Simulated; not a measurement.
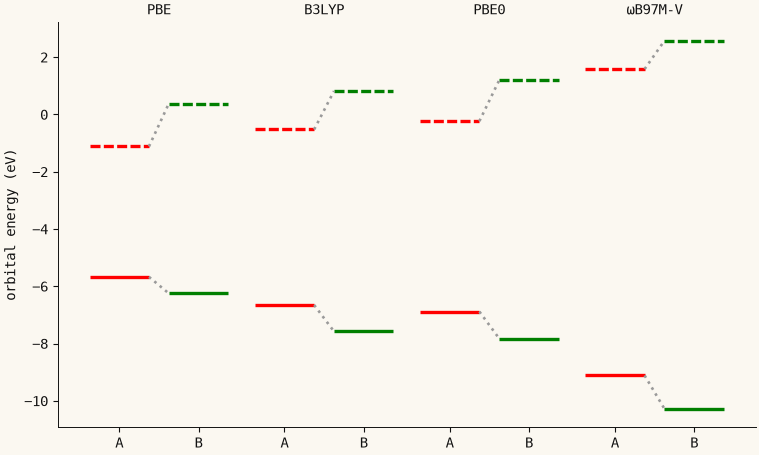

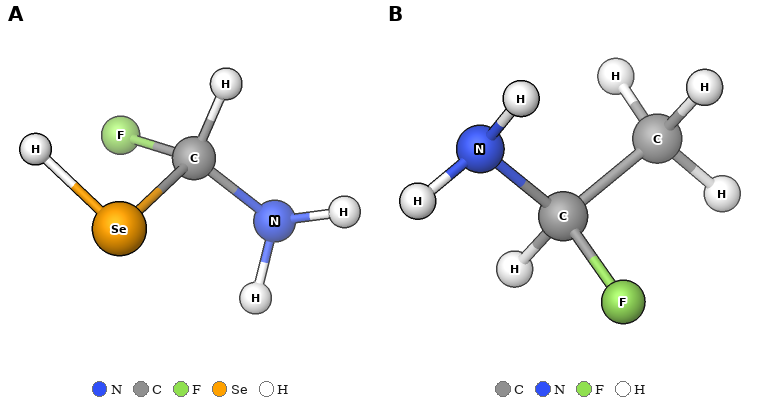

One change: A, CH₄FNSe (SMILES N[C@@H](F)[SeH]), becomes B, C₂H₆FN (SMILES C[C@H](N)F). SeH on C is replaced by CH₃. HOMO (solid) and LUMO (dashed) computed in def2-TZVPP at PBE0-D4/def2-TZVP geometries, both minima by their frequencies, gas phase. Empty levels above zero depend strongly on the basis.

Question: What does the change do to HOMO and LUMO?

Answer: PBE: the HOMO falls by 0.58 eV, the LUMO rises by 1.50 eV, and the separation goes from 4.55 to 6.63 eV. B3LYP: the HOMO falls by 0.92 eV, the LUMO rises by 1.34 eV, and the separation goes from 6.13 to 8.39 eV. PBE0: the HOMO falls by 0.94 eV, the LUMO rises by 1.43 eV, and the separation goes from 6.65 to 9.02 eV. ωB97M-V: the HOMO falls by 1.17 eV, the LUMO rises by 0.99 eV, and the separation goes from 10.70 to 12.85 eV.

Question: Do the functionals agree on the effect?

Answer: They agree on the direction for both levels; the HOMO shift lies between −1.17 and −0.58 eV and the LUMO shift between 0.99 and 1.50 eV, while the separations themselves differ by up to 6.2 eV between functionals.
